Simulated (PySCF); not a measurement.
# 3-chloro-4-methyl-4h-1,2,4-triazole (C₃H₄ClN₃): runs on many settings

Aim: see how 3-chloro-4-methyl-4h-1,2,4-triazole (C₃H₄ClN₃) (`Cn1cnnc1Cl`) answers to the choice of functional, basis, grid and SCF options.

Programs: PySCF 2.14.0, with density-fitted response routines of our own. Each step states its level of theory. These are calculated values for one molecule, in the gas phase or a continuum, unless marked as measured. Atoms count from 0, in the outputs and in this text.

## 1. The starting structure

11 atoms, charge 0, multiplicity 1; geometry from: GFN2-xTB.

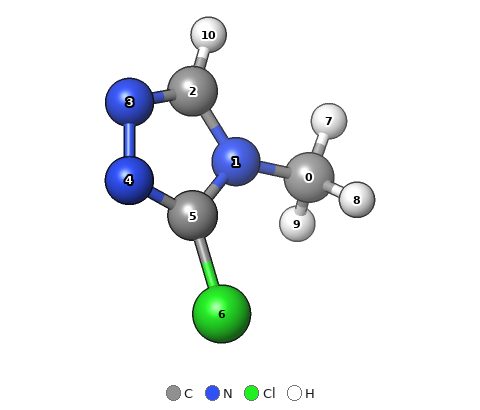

The starting geometry (carbon grey, nitrogen blue, chlorine green, hydrogen white), atoms numbered.

## 2. Spin-spin couplings: WP04/aug-cc-pVDZ in chloroform

The job: settings as JSON, then the geometry in Å.

```
{"job": {"kind": "j", "xc": "WP04", "basis": "aug-cc-pVDZ", "solvent": "chloroform"}, "charge": 0, "multiplicity": 1}
C     -1.416700    -0.072109     0.095337
N      0.015136    -0.063984     0.012079
C      0.903393    -1.081750     0.181709
N      2.120607    -0.661108     0.017688
N      2.079079     0.648189    -0.265582
C      0.827464     1.000165    -0.268210
Cl     0.204602     2.541370    -0.567453
H     -1.750708    -1.072059     0.363726
H     -1.750718     0.639286     0.852228
H     -1.850337     0.211954    -0.865160
H      0.623605    -2.087282     0.417673
```

Level: WP04/aug-cc-pVDZ indirect spin-spin coupling, non-relativistic, IEF-PCM chloroform.

Launch:

```bash
> OMP_NUM_THREADS=1 python probes_run.py task.json out
```

One launch serves the whole session: the jobs run in the order shown.

Log:

```text
coarse grid: 10552 points
cycle   1  E = -751.5855093359  dE =  1.333e+00  |g| = 6.022e-01  |ddm| = 9.807e+00
cycle   2  E = -751.3713736077  dE =  2.141e-01  |g| = 1.138e+00  |ddm| = 4.919e+00
cycle   3  E = -751.6665547250  dE = -2.952e-01  |g| = 1.858e-01  |ddm| = 3.044e+00
cycle   4  E = -751.6736161491  dE = -7.061e-03  |g| = 7.433e-02  |ddm| = 4.472e-01
cycle   5  E = -751.6747378779  dE = -1.122e-03  |g| = 2.398e-02  |ddm| = 1.356e-01
cycle   6  E = -751.6748602705  dE = -1.224e-04  |g| = 5.267e-03  |ddm| = 5.319e-02
cycle   7  E = -751.6748661174  dE = -5.847e-06  |g| = 1.799e-03  |ddm| = 1.287e-02
final grid: 99840 points
cycle   8  E = -751.7100781409  dE = -4.122e-05  |g| = 8.366e-03  |ddm| = 1.682e-01
cycle   9  E = -751.7100611757  dE =  1.697e-05  |g| = 1.176e-02  |ddm| = 4.548e-02
cycle  10  E = -751.7100956151  dE = -3.444e-05  |g| = 1.757e-03  |ddm| = 2.474e-02
cycle  11  E = -751.7100963248  dE = -7.097e-07  |g| = 2.937e-04  |ddm| = 3.777e-03
cycle  12  E = -751.7100963369  dE = -1.211e-08  |g| = 2.021e-04  |ddm| = 9.696e-04
cycle  13  E = -751.7100963459  dE = -9.055e-09  |g| = 4.375e-05  |ddm| = 4.914e-04
cycle  14  E = -751.7100963463  dE = -4.022e-10  |g| = 1.959e-05  |ddm| = 1.184e-04
converged SCF energy = -751.7100963463

Indirect spin-spin couplings (Hz)
  i      j    bonds     total        FC       PSO       DSO        SD
  0 C    1 N    1    -22.588   -22.032     0.079    -0.123    -0.512
  0 C    2 C    2      2.153     2.461    -0.270    -0.037         -
  0 C    3 N    3      0.150     0.037     0.088     0.045    -0.021
  0 C    4 N    3      0.052    -0.005     0.036     0.045    -0.023
  0 C    5 C    2      1.073     1.360    -0.289     0.002         -
  0 C    7 H    1    160.925   159.793     0.395     0.737         -
  0 C    8 H    1    161.325   160.212     0.341     0.773         -
  0 C    9 H    1    161.236   160.125     0.341     0.769         -
  0 C   10 H    3      0.434     0.476     0.037    -0.079         -
  1 N    2 C    1    -25.253   -28.121     3.240    -0.145    -0.227
  1 N    3 N    2     -0.442    -0.142    -0.429    -0.000     0.129
  1 N    4 N    2     -0.316    -0.053    -0.377     0.001     0.112
  1 N    5 C    1    -29.146   -31.776     3.075    -0.174    -0.271
  1 N    7 H    2      1.620     1.737    -0.067    -0.019    -0.032
  1 N    8 H    2      2.293     2.407    -0.072    -0.026    -0.016
  1 N    9 H    2      2.297     2.405    -0.071    -0.024    -0.013
  1 N   10 H    2     -6.558    -7.061     0.425     0.100    -0.022
  2 C    3 N    1    -12.332   -17.026     5.885    -0.110    -1.081
  2 C    4 N    2      1.168     0.440     0.633     0.011     0.085
  2 C    5 C    2     -4.482    -5.101     0.558     0.061         -
  2 C    7 H    3      1.465     1.606    -0.298     0.157         -
  2 C    8 H    3      2.224     2.373     0.194    -0.343         -
  2 C    9 H    3      2.118     2.264     0.182    -0.327         -
  2 C   10 H    1    246.329   245.566    -0.377     1.140         -
  3 N    4 N    1    -15.205   -12.455    -2.787     0.048    -0.011
  3 N    5 C    2      4.223     4.089     0.156    -0.006    -0.016
  3 N   10 H    2     -8.866    -9.936     0.856     0.182     0.033
  4 N    5 C    1     -8.512   -12.712     5.535    -0.145    -1.190
  4 N   10 H    3     -1.444    -1.785     0.073     0.285    -0.018
  5 C    7 H    3      4.007     4.113     0.313    -0.419         -
  5 C    8 H    3      1.117     1.182    -0.157     0.093         -
  5 C    9 H    3      1.084     1.146    -0.138     0.075         -
  5 C   10 H    3      2.698     2.869     0.398    -0.569         -
  7 H    8 H    2    -16.075   -15.575     2.032    -2.532         -
  7 H    9 H    2    -15.981   -15.477     2.036    -2.540         -
  7 H   10 H    4      0.299    -0.132    -0.907     1.339         -
  8 H    9 H    2    -15.252   -14.887     1.957    -2.322         -
  8 H   10 H    4     -0.815    -0.524     0.958    -1.249         -
  9 H   10 H    4     -0.811    -0.537     0.913    -1.187         -
```

It took 35 s on 1 thread of Arm Neoverse V2, shared host; peak memory 0.86 GiB.

This basis has no tight s functions, so the Fermi-contact terms are rough.

A choice of the couplings up to four bonds, sorted by the number of bonds, with means over like pairs; isotopes 13C, 1H, 15N:

| pair | bonds | J (Hz) | Fermi contact (Hz) | dihedral (°) |
| --- | --- | --- | --- | --- |
| C2–H10 | 1 | 246.3 | 245.6 | – |
| C0–H7 | 1 | 161.2 | 160.0 | – |
| N1–C5 | 1 | -29.1 | -31.8 | – |
| N1–C2 | 1 | -25.3 | -28.1 | – |
| C0–N1 | 1 | -22.6 | -22.0 | – |
| N3–N4 | 1 | -15.2 | -12.5 | – |
| C2–N3 | 1 | -12.3 | -17.0 | – |
| N4–C5 | 1 | -8.5 | -12.7 | – |
| H7–H8 | 2 | -15.8 | -15.3 | – |
| N3–H10 | 2 | -8.9 | -9.9 | – |
| N1–H10 | 2 | -6.6 | -7.1 | – |
| C2–C5 | 2 | -4.5 | -5.1 | – |
| N3–C5 | 2 | 4.2 | 4.1 | – |
| C0–C2 | 2 | 2.2 | 2.5 | – |
| N1–H7 | 2 | 2.1 | 2.2 | – |
| C2–N4 | 2 | 1.2 | 0.4 | – |
| C0–C5 | 2 | 1.1 | 1.4 | – |
| C5–H10 | 3 | 2.7 | 2.9 | -180 |
| C5–H7 | 3 | 2.1 | 2.1 | – |
| C2–H7 | 3 | 1.9 | 2.1 | – |
| N4–H10 | 3 | -1.4 | -1.8 | 180 |

The spin-dipole term was solved for some atoms only; pairs without it lack that part.

The response was solved for the nuclei of C, H, N alone, so couplings that need other nuclei can be missing.

Quadrupole couplings from the field gradients of the same density:

| atom | isotope | eQq/h (MHz) | η |
| --- | --- | --- | --- |
| Cl6 | 35Cl | -72.7 | 0.09 |
| N3 | 14N | -4.418 | 0.49 |
| N4 | 14N | -4.325 | 0.56 |
| N1 | 14N | -3.070 | 0.15 |

## 3. NMR shieldings: PBE0/pcSseg-1

Settings changed since step 2:

```diff
@@ -1,2 +1,2 @@
-{"job": {"kind": "j", "xc": "WP04", "basis": "aug-cc-pVDZ", "solvent": "chloroform"}, "charge": 0, "multiplicity": 1}
+{"job": {"kind": "nmr", "xc": "PBE0", "basis": "pcSseg-1", "pop": true, "grid": 4}, "charge": 0, "multiplicity": 1}
 C     -1.416700    -0.072109     0.095337
```

Method: GIAO PBE0/pcSseg-1 NMR shielding, non-relativistic, gas phase.

Log:

```text
coarse grid: 10552 points
cycle   1  E = -740.5269626926  dE =  1.483e+00  |g| = 4.995e-01  |ddm| = 3.209e+00
cycle   2  E = -740.3747092673  dE =  1.523e-01  |g| = 9.874e-01  |ddm| = 1.266e+00
cycle   3  E = -740.5884568871  dE = -2.137e-01  |g| = 8.629e-02  |ddm| = 8.290e-01
cycle   4  E = -740.5893546040  dE = -8.977e-04  |g| = 5.254e-02  |ddm| = 9.211e-02
cycle   5  E = -740.5899476423  dE = -5.930e-04  |g| = 1.296e-02  |ddm| = 4.987e-02
cycle   6  E = -740.5899823888  dE = -3.475e-05  |g| = 4.525e-03  |ddm| = 1.345e-02
cycle   7  E = -740.5899871180  dE = -4.729e-06  |g| = 7.727e-04  |ddm| = 4.130e-03
final grid: 260976 points
cycle   8  E = -740.6259034493  dE = -3.550e-05  |g| = 6.506e-03  |ddm| = 2.615e-02
cycle   9  E = -740.6259006805  dE =  2.769e-06  |g| = 7.313e-03  |ddm| = 1.157e-02
cycle  10  E = -740.6259127293  dE = -1.205e-05  |g| = 1.238e-03  |ddm| = 6.289e-03
cycle  11  E = -740.6259130195  dE = -2.903e-07  |g| = 3.187e-04  |ddm| = 1.087e-03
cycle  12  E = -740.6259130390  dE = -1.946e-08  |g| = 1.322e-04  |ddm| = 3.339e-04
cycle  13  E = -740.6259130423  dE = -3.296e-09  |g| = 4.576e-05  |ddm| = 1.190e-04
cycle  14  E = -740.6259130427  dE = -4.004e-10  |g| = 1.459e-05  |ddm| = 4.298e-05
converged SCF energy = -740.6259130427

GIAO shielding tensors (ppm)
atom      isotropic    diamagn.    paramagn.     s11        s22        s33       span
  0 C      155.477     245.026     -89.550    136.437    145.547    184.446     48.010
  1 N       78.527     332.280    -253.753    -36.453    109.551    162.481    198.934
  2 C       39.784     251.193    -211.409    -47.215     65.113    101.454    148.669
  3 N      -98.880     326.717    -425.597   -353.939   -124.769    182.068    536.007
  4 N      -94.162     325.676    -419.838   -333.210   -112.181    162.906    496.116
  5 C       37.005     251.229    -214.224    -51.304     73.512     88.806    140.110
  6 Cl     787.578    1145.922    -358.343    565.670    800.469    996.595    430.925
  7 H       28.007      29.082      -1.075     22.763     27.269     33.988     11.225
  8 H       28.130      28.622      -0.492     23.253     26.853     34.285     11.032
  9 H       28.159      28.594      -0.435     23.380     26.612     34.486     11.107
 10 H       23.972      30.577      -6.605     21.265     23.711     26.941      5.676
```

Run time: 21 s. Hardware: 1 thread of Arm Neoverse V2, shared host; peak memory 0.76 GiB.

Shifts follow as δ = σ(reference) − σ, with reference shieldings (ppm) from runs at the same level and on the same kind of geometry: ¹H TMS 31.72, ¹³C TMS 186.9, ¹⁵N NH3 267.7, ³⁵Cl HCl 950. The references are single molecules in the gas phase, so shifts against H2O, NH3, PH3, H3PO4 or CFCl3 are not on the usual liquid scales and can be off by tens of ppm. Atoms listed in one row are averaged.

| atoms | environment | σ (ppm) | δ (ppm) | δ scaled to CDCl3 |
| --- | --- | --- | --- | --- |
| C5 | aromatic carbon bearing chlorine | 37.0 | 149.9 | 144.4 |
| C2 | aromatic CH between two ring heteroatoms | 39.8 | 147.1 | 141.7 |
| C0 | methyl carbon bonded to N | 155.5 | 31.4 | 28.8 |
| H10 | hydrogen on an aromatic CH between two ring heteroatoms | 23.97 | 7.74 | 7.41 |
| H7, H8, H9 | hydrogen on a methyl carbon bonded to N | 28.10 | 3.62 | 3.52 |
| N3 | pyridine-type nitrogen of an azole | -98.9 | 366.6 | – |
| N4 | pyridine-type nitrogen of an azole | -94.2 | 361.9 | – |
| N1 | pyrrole-type ring nitrogen | 78.5 | 189.2 | – |
| Cl6 | chlorine bonded to C | 788 | 162 | – |

The scaled column applies a straight-line fit of computed shieldings to shifts measured in CDCl3, with any fitted terms for Cl, Br or S neighbours (root-mean-square error 0.16 ppm for H, 1.9 ppm for C).

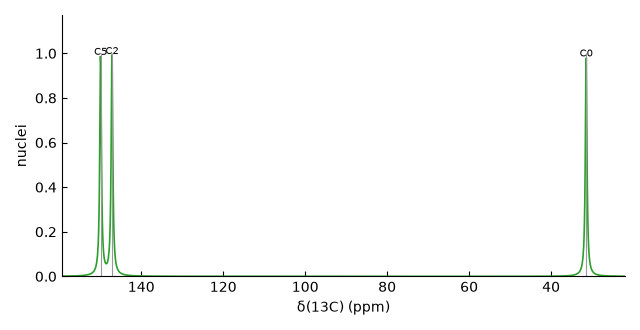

¹³C lines at the computed shifts, without couplings. Lines are broadened to a width of 0.47 ppm (Lorentzian).

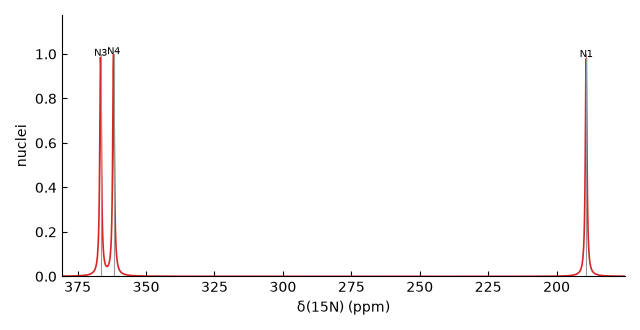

¹⁵N lines at the computed shifts, without couplings. Lines are broadened to a width of 0.71 ppm (Lorentzian).

The run also stored atomic charges by several schemes (e):

| atoms | Mulliken | IAO | Hirshfeld | ESP fit |
| --- | --- | --- | --- | --- |
| C0 | -0.03 | -0.32 | -0.05 | -0.60 |
| N1 | -0.63 | -0.10 | -0.01 | 0.22 |
| C2 | 0.29 | 0.01 | 0.04 | 0.15 |
| N3 | -0.26 | -0.21 | -0.16 | -0.34 |
| N4 | -0.26 | -0.22 | -0.17 | -0.30 |
| C5 | 0.41 | 0.12 | 0.09 | 0.22 |
| Cl6 | -0.04 | 0.03 | 0.02 | -0.05 |

ESP fit charges:

| atom | value (e) |
| --- | --- |
| C0 | -0.60 |
| N1 | 0.22 |
| C2 | 0.15 |
| N3 | -0.34 |
| N4 | -0.30 |
| C5 | 0.22 |
| Cl6 | -0.05 |
| H7 | 0.22 |
| H8 | 0.19 |
| H9 | 0.19 |
| H10 | 0.10 |

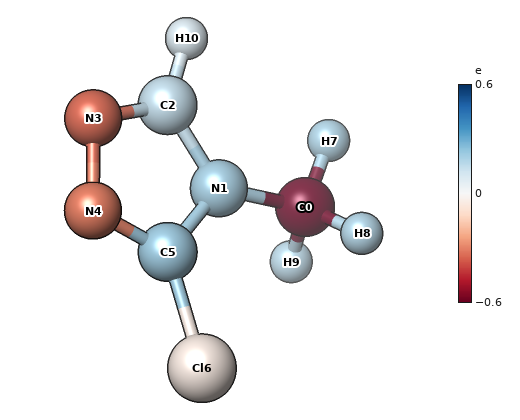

ESP fit charges, as colours on the atoms.

Mayer bond orders: C0–N1 0.89, N1–C2 1.15, C2–N3 1.63, N3–N4 1.23, N4–C5 1.58, C5–Cl6 1.04, C5–N1 1.10.

Ring of atoms N1, C2, N3, N4, C5: NICS(0) -11.6, NICS(1) -11.0, NICS(1)zz -28.5 ppm (means of both faces).

[end of part 1 of 2]
